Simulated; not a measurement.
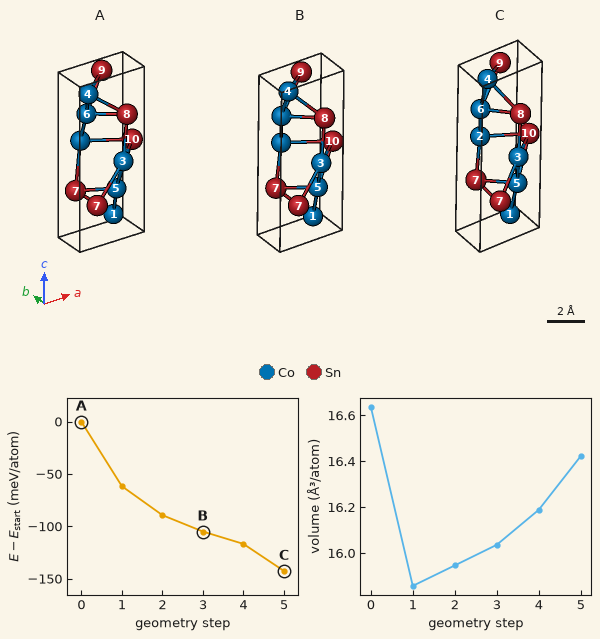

Frames of a relaxation of a crystal of Co₃Sn₂ (a generated structure, set up in P1) (coarse preliminary run), marked on the history of the run. The picture is a ball-and-stick view of the cell of the calculation, seen slightly off an axis.

Level of theory: DFT PBE, scalar-relativistic, plane waves, PAW. (plane-wave cutoff 420 eV; k-point mesh 6 × 6 × 4; occupations gaussian; smearing width 0.2 eV; collinear spin; cell and atoms relaxed; force threshold 0.025 eV/Å; at most 60 steps)

Q: What happens along the run?

A: The run was cut off at its time limit before the relaxation converged, so the last structure is only a point on the way. The energy falls by 142 meV per atom in 5 geometry steps. Largest force component: 2.2 eV/Å at the start, 0.45 eV/Å at the end. The pressure goes from −0.82 to −1.38 GPa. The largest move relative to the cell is that of Co4, 0.71 Å along [−1 0 3]. By element the largest moves are Co 0.71 Å, Sn 0.43 Å. The volume changes by −1.3 %, with a 4.310 → 4.150 Å (−3.7 %), b 4.572 → 4.914 Å (+7.5 %), c 9.095 → 9.039 Å (−0.6 %), α 90.0° → 82.8°, β 80.9° → 74.1°, γ 70.4° → 67.9°. Some distances before and after: Co4–Sn8 2.863 → 3.841 Å, Co4–Co5 3.373 → 2.530 Å, Co1–Co6 3.146 → 2.459 Å, Co1–Sn7 3.133 → 3.799 Å. New bonds form: Co1–Co6 (3.15 → 2.46 Å), Co4–Co5 (3.37 → 2.53 Å). Bond angles that change, for instance: Sn8–Co6–Sn10 109.7° → 90.3°, Sn7–Co5–Sn10 107.5° → 95.8°, Co2–Co6–Sn8 56.6° → 66.4°. The space group stays P1 (No. 1). From step 0 to 3: Co4 moves most (0.42 Å), volume −3.6 %, energy −105 meV per atom. From step 3 to 5: Co4 moves most (0.30 Å), volume +2.4 %, energy −37.6 meV per atom.

| step | E − E(0), meV/atom | largest force component, eV/Å | pressure, GPa | volume, Å³/atom |
| --- | --- | --- | --- | --- |
| 0 | 0.00 | 2.2290 | -0.82 | 16.638 |
| 1 | -61.61 | 1.0596 | 2.24 | 15.857 |
| 2 | -89.24 | 0.2753 | 0.73 | 15.946 |
| 3 | -104.89 | 0.2359 | 0.69 | 16.036 |
| 4 | -116.69 | 0.4156 | 0.13 | 16.189 |
| 5 | -142.49 | 0.4513 | -1.38 | 16.423 |

Cost: the PBE cell relaxation behind this (10 atoms in its input) was stopped at its time limit after 9.4 min of wall time on 4 threads of Intel Xeon 6975P-C (Granite Rapids), with a peak memory of 2 GiB. Command: `dft run input.yaml --threads 4 --pin off --max-ram 8192MiB --backend cpu --events-out ev --progress --plain --runs-dir out`. The host was shared, and the program was a development build.
